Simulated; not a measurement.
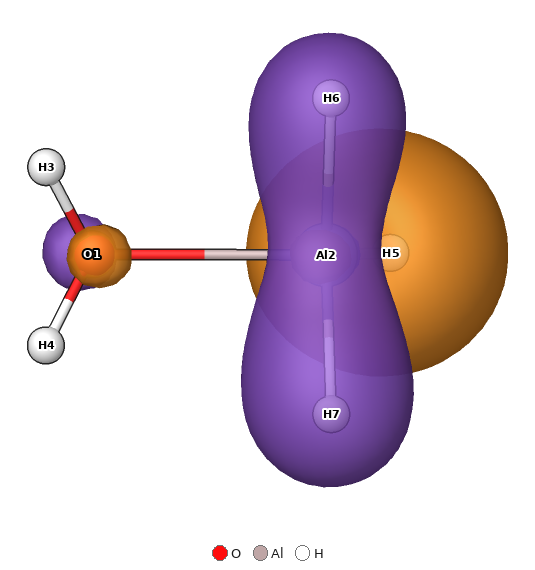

Figure 1: AlH$_{5}$O. The HOMO at ±0.15 Å⁻³ᐟ² (orange and purple are the two phases), seen across its widest extent.

Method: RKS PBE/def2-SVP.

```xyz
7

O    -0.1499   -1.1739   -0.1599
Al    0.1431    0.8671   -0.1515
H    -0.9970   -1.4005    0.2730
H     0.5459   -1.6293    0.3549
H     0.3239    1.2238   -1.7066
H    -1.2665    1.2162    0.5603
H     1.4618    0.8286    0.7842
```

Question: Where does this orbital lie, and at what energy?

Answer: By Hirshfeld shares it lies mainly on H5 (about 40 %), Al2 (about 35 %), H6 (about 10 %) and H7 (about 10 %). Its energy is −6.24 eV.

Time and hardware: the PBE/def2-SVP relaxation behind this took 24 s of wall time on one thread of Arm Neoverse V2. Shared host; development build.
